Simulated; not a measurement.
# Settings and their price: the unslipped end of a generalised stacking fault on (111) (glide set) of a Ge-Sn solid solution (48 atoms)

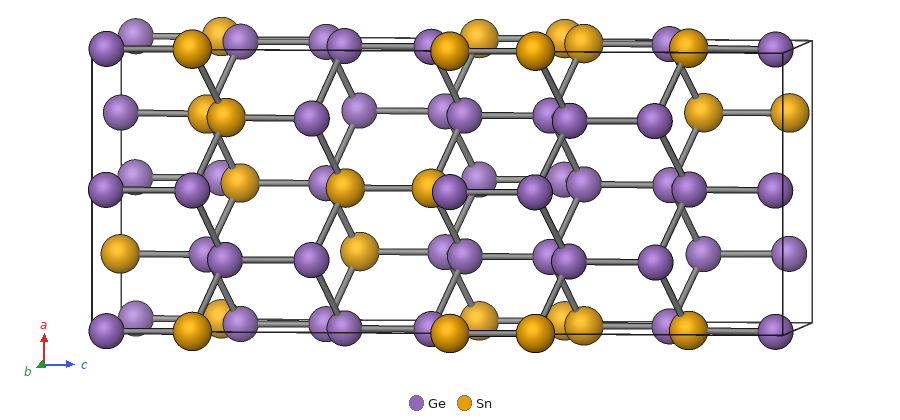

The cell (germanium purple, tin orange). Some periodic images of atoms are drawn too.

The cell holds 48 atoms: 34 Ge and 14 Sn. Its edges and angles: a = 8.334 Å, b = 7.218 Å, c = 20.515 Å, α = 90.0°, β = 90.0°, γ = 90.0°. It derives from Ge and Sn. Diamond-structure Ge lattice (a = 5.8932 Å, the value set for the mixture), cell with z along [111], 2 x 1 x 2 periods; the third cell vector is tilted by 0.000 of 1/2[1-10] and lengthened by 0.1 Å, so the stacking has no slip (glide set); displaced by a Gaussian of 0.01 Å; 14 of 48 Ge sites given to Sn at random (lattice constant by Vegard's rule between Ge and Sn).

Geometry: as built.

Reference run: Kohn-Sham DFT, PBE, PAW (set soft_2), plane waves, cutoff 420 eV, k-mesh 2×2×1, fermi-dirac smearing of 0.025 eV.

- r.m.s. force component: 0.788 eV/Å
- pressure: 5.368 GPa
- spacing of highest filled and lowest empty level: 0.021 eV
- SCF cycles: 8
- time: 64 s on 4 threads of AMD EPYC 9R14 (Zen 4), shared host

**Question.** The same geometry is run again with each of these changes. How far do the results move, and how long does each run take?
- Γ point alone
- accuracy high
- functional RPBE
- r2SCAN+rVV10 (500 eV)
- cutoff 200 eV
- k-mesh 3×3×2
- support functions low
- support functions medium

Differences are against the plane-wave reference (Kohn-Sham DFT, PBE, PAW (set soft_2), plane waves), whose r.m.s. force component is 0.788 eV/Å. Energies are set beside the reference only for runs with its functional, potentials and electron count. The program adds a Pulay correction for the finite basis to its stress, so pressure follows the cutoff otherwise than in a code without one. Times are for 4 threads of AMD EPYC 9R14 (Zen 4), shared host. The reference's time includes the DOS, ELF and grids, which some other runs skip.

```
                     run  Δ force, r.m.s. (meV/Å)  share of r.m.s. force (%)  Δ energy (meV/atom)  Δ pressure (GPa)  cycles     time  host memory (GiB)
               reference                        -                          -                    -                 -       8     64 s                5.4
           Γ point alone                      238                       30.2                  271              2.27      12     17 s                1.7
           accuracy high                    0.003                     4.0e-4                    0                 0      10     66 s                5.5
         functional RPBE                     20.4                       2.59                    -              1.62       8     57 s                5.4
   r2SCAN+rVV10 (500 eV)                     29.8                       3.79                    -             -3.25       9  2.9 min                6.6
           cutoff 200 eV                     84.0                       10.7                 7554             -1.56       9     22 s                3.1
            k-mesh 3×3×2                     56.4                       7.16                -25.8            -0.391       8  4.1 min                4.8
   support functions low                    0.442                     0.0561                -1.39            0.0016      14  1.8 min                2.5
support functions medium                    0.417                     0.0529                -1.39            0.0017      16  2.4 min                2.5
```

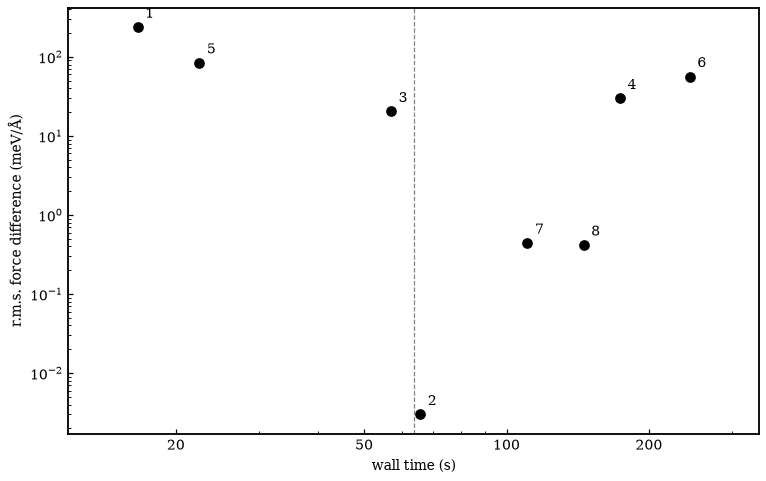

Force difference from the reference against wall time; the dashed line marks the reference's time. Points: 1 Γ point alone; 2 accuracy high; 3 functional RPBE; 4 r2SCAN+rVV10 (500 eV); 5 cutoff 200 eV; 6 k-mesh 3×3×2; 7 support functions low; 8 support functions medium.

Among the changes of functional, dispersion, potentials or spin set against this reference, r2SCAN+rVV10 (500 eV) moves the forces most, by 30 meV/Å r.m.s. (3.8 %). Among numerical settings the force difference runs from 0.003 meV/Å (accuracy high) to 238 meV/Å (Γ point alone). The tighter setting k-mesh 3×3×2 moves forces by 7.2 %, so the reference isn't converged in that respect. At 48 atoms the fastest of the runs at a preset level, support functions low, takes roughly 1.7 times the time of plane waves (whose run also made extra analyses, so the like-for-like ratio is larger), in 14 SCF cycles against 8. Differences between support functions and plane waves include what basis error the plane-wave run still has. 

[Logs are printed without paths, hosts, clocks, repeated set-up lines and the standing remarks that a program may print on its own settings, such as how far it seeks lower states.]

[Hosts, paths, dates, database ids (printed as entryN), source tags and the programs' standing remarks are cut or masked in the printed files.]
